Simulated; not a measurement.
**How methods differ on SnH3 (SMILES [SnH3])**

SnH3: 4 atoms, total charge 0, spin state doublet. SMILES: `[SnH3]`. Geometry: relaxed at PBE0-D4/def2-TZVP.

```xyz
4

Sn    0.2802   -0.2116   -0.2717
H     1.0552    0.0110    1.2417
H    -1.1250   -1.1722   -0.0640
H    -0.1549    1.3125   -0.9263
```

Each level gives the energy change with the Sn1–H2 bond stretched from 1.715 to 4.287 Å (eV). The values are calculated.

```json
{"level": "UHF/STO-3G", "kind": "Hartree–Fock", "program": "unnamed code", "value (eV)": "3.88", "less FCI/STO-3G": "-0.30", "CPU time (all runs)": "1.5 s"}
{"level": "USVWN5/STO-3G", "kind": "LDA", "program": "unnamed code", "value (eV)": "4.99", "less FCI/STO-3G": "+0.81", "CPU time (all runs)": "4.3 s"}
{"level": "U-revPBE/STO-3G", "kind": "GGA", "program": "unnamed code", "value (eV)": "4.45", "less FCI/STO-3G": "+0.27", "CPU time (all runs)": "9.3 s"}
{"level": "U-r2SCAN/STO-3G", "kind": "meta-GGA", "program": "unnamed code", "value (eV)": "4.62", "less FCI/STO-3G": "+0.44", "CPU time (all runs)": "19 s"}
{"level": "UB3LYP/STO-3G", "kind": "global hybrid", "program": "unnamed code", "value (eV)": "4.53", "less FCI/STO-3G": "+0.35", "CPU time (all runs)": "8.2 s"}
{"level": "UMP2/STO-3G", "kind": "perturbation theory", "program": "unnamed code", "value (eV)": "4.11", "less FCI/STO-3G": "-0.07", "CPU time (all runs)": "1.8 s"}
{"level": "UCCSD(T)/STO-3G", "kind": "coupled cluster or CI", "program": "unnamed code", "value (eV)": "4.17", "less FCI/STO-3G": "-0.01", "CPU time (all runs)": "2 s"}
{"level": "UCCSD/STO-3G", "kind": "coupled cluster or CI", "program": "unnamed code", "value (eV)": "4.17", "less FCI/STO-3G": "-0.01", "CPU time (all runs)": "2 s"}
{"level": "FCI/STO-3G", "kind": "exact in the basis", "program": "unnamed code", "value (eV)": "4.18", "less FCI/STO-3G": "0.00", "CPU time (all runs)": "3.3 s"}
```

FCI/STO-3G is exact within its basis and frozen core, so for wave-function methods in that basis the difference is their error; functionals converge differently with the basis, so for them it is only a difference. All-electron rows without a relativistic Hamiltonian named are non-relativistic. The first shape isn't each level's own minimum. The values span 3.88 to 4.99 eV. Spin contamination of the reference (⟨S²⟩ at least 0.1 too high) touches UHF/STO-3G, USVWN5/STO-3G, U-revPBE/STO-3G, U-r2SCAN/STO-3G, UB3LYP/STO-3G, UMP2/STO-3G, UCCSD(T)/STO-3G, UCCSD/STO-3G. All rows use very small basis sets, so even the best lies far from the true value. In the correlated wave-function rows the outer d shell of Sn is correlated, in sets not made for it. CPU times are rough (shared hosts): they show what a rung costs within a factor of a few.

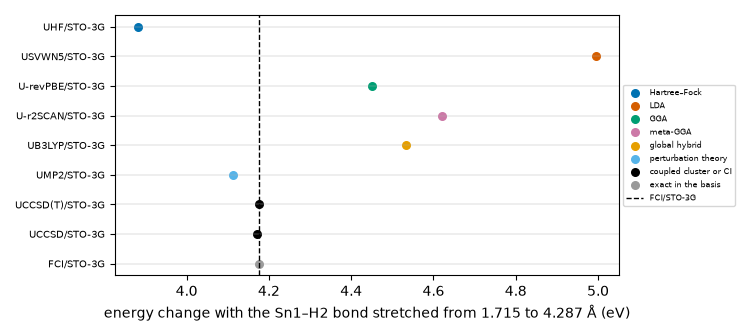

The values of the table, level by level.

Hardware used for the timed runs behind this: one thread of Arm Neoverse V1. The machines were shared, and the program was a development build.
